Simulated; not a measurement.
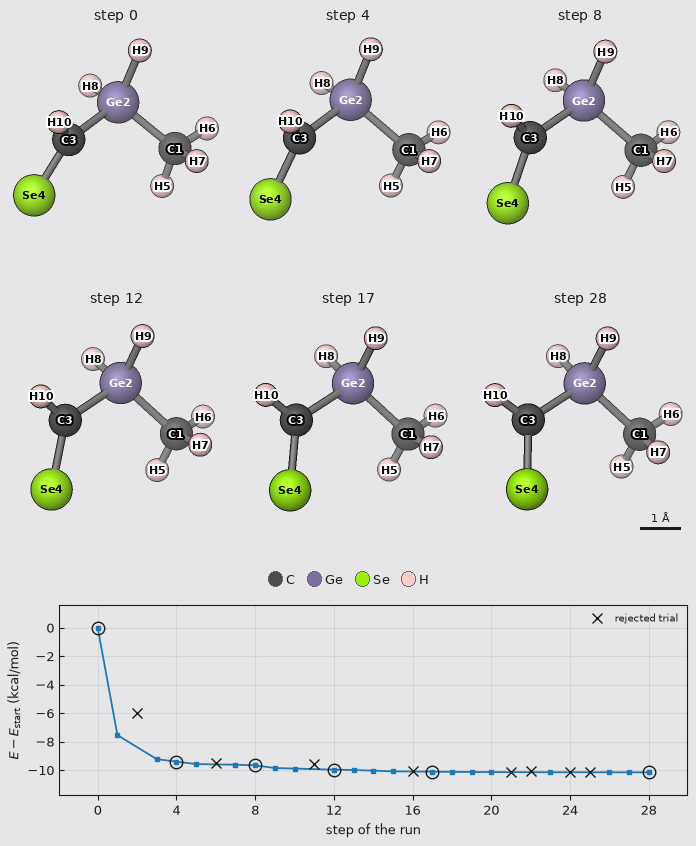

Frames of a relaxation of C₂H₆GeSe (coarse preliminary run), marked on the history of the run. The picture is a ball-and-stick view, seen at a tilt.

The start comes from a force field.

These are results of RKS PBE-D4/def2-SVP, not measurements.

Input
```yaml
crystal:
  periodic: [false, false, false]
  atoms:
    - {symbol: C, position_ang: [-1.207500, 0.731100, -0.175700]}
    - {symbol: Ge, position_ang: [0.084900, -0.295500, 0.722900]}
    - {symbol: C, position_ang: [1.528200, -0.614000, -0.478900]}
    - {symbol: Se, position_ang: [1.524900, -1.412000, -1.957300]}
    - {symbol: H, position_ang: [-1.615000, 0.223100, -1.100900]}
    - {symbol: H, position_ang: [-2.106700, 0.979200, 0.498300]}
    - {symbol: H, position_ang: [-0.784000, 1.745800, -0.493900]}
    - {symbol: H, position_ang: [-0.495000, -1.627500, 1.149900]}
    - {symbol: H, position_ang: [0.596300, 0.488200, 2.016900]}
    - {symbol: H, position_ang: [2.557000, -0.269500, -0.178300]}
basis:
  gaussian: {orbitals: def2-SVP}
hamiltonian: {xc: pbe, dispersion: d4}
relax: {f_tol: 0.03, max_steps: 200}
```

Command:
```bash
dft run in.yaml --threads 4 --pin off --events-out ev --progress --plain --max-ram 10444MiB
```

What happens along the run?

Answer. The atom that moves furthest after the best rigid fit is Se4 (1.01 Å). Largest moves by element: Se 1.01 Å, H 0.98 Å, C 0.13 Å, Ge 0.11 Å. Among the contacts that change: C3–Se4 1.680 → 1.773 Å, C1–Ge2 1.879 → 1.957 Å, Ge2–C3 1.905 → 1.971 Å, Ge2–H8 1.514 → 1.558 Å. Bond angles that change, for instance: Se4–C3–H10 112.5° → 118.2°, Ge2–C3–Se4 129.3° → 124.5°, H6–C1–H7 105.1° → 109.3°. Among other motions, groups turn about Ge2–C3 by about 60°. The energy falls by 10.1 kcal/mol in 20 accepted moves (28 points after the start). Largest force component: 3.4 eV/Å at the start, 0.021 eV/Å at the end. The line search rejected the trial steps at points 2, 6, 11, 16, 21, 22, 24, 25 of the run, counted from 0. The forces were under the threshold at step 15 (counted from 0), but the run went on from there. Cost: 40 s on 4 threads of Arm Neoverse V1, on a shared host. From step 0 to 4: Se4 moves most (0.18 Å), energy −9.39 kcal/mol. From step 4 to 8: H10 moves most (0.34 Å), energy −0.26 kcal/mol. From step 8 to 12: Se4 moves most (0.27 Å), energy −0.31 kcal/mol. From step 12 to 17: Se4 moves most (0.30 Å), energy −0.14 kcal/mol. From step 17 to 28: Se4 moves most (0.23 Å), energy −0.05 kcal/mol.
